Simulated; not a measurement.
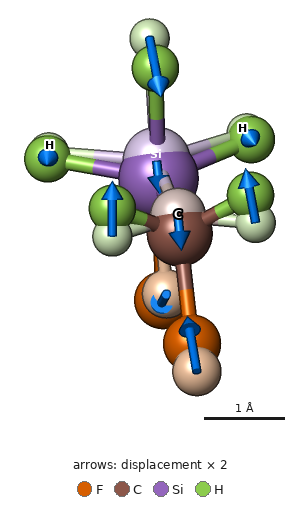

This is a relaxation of CH₅F₂Si (charge −1) (started from a transition state, displaced along its imaginary mode). The starting structure is drawn faded, the final one solid; blue arrows show the displacements, magnified 2 times. The two geometries are superimposed by the best rigid fit.

Style: ball-and-stick. Shown from a free direction.

Level of theory: RKS PBE0-D4/def2-TZVPD. (force threshold 0.005 eV/Å; at most 200 steps)

> What happened in the run?

The atom that moves furthest after the best rigid fit is an H atom (0.49 Å). Largest moves by element: H 0.49 Å, F 0.47 Å, C 0.23 Å, Si 0.22 Å. Among the contacts that change: C–F 2.053 → 1.414 Å, C–H 1.068 → 1.098 Å, H–Si 1.632 → 1.606 Å. New bonds form, among them: C–F (2.05 → 1.41 Å). Bond angles that change, for instance: C–Si–F 79.1° → 94.5°, Si–C–H 121.2° → 107.8°, C–Si–H 93.2° → 81.8°. The energy falls by 56.3 kcal/mol in 9 geometry steps. The largest force component goes from 1.1 to 0.003 eV/Å.

Timing: the PBE0-D4/def2-TZVPD run behind this (9 atoms in its input) took 30 s of wall time on 4 threads of Arm Neoverse V1. Command: `dft run in.yaml --threads 4 --pin off --events-out ev --progress --plain --max-ram 9574MiB`. The host was shared, and the program was a development build.
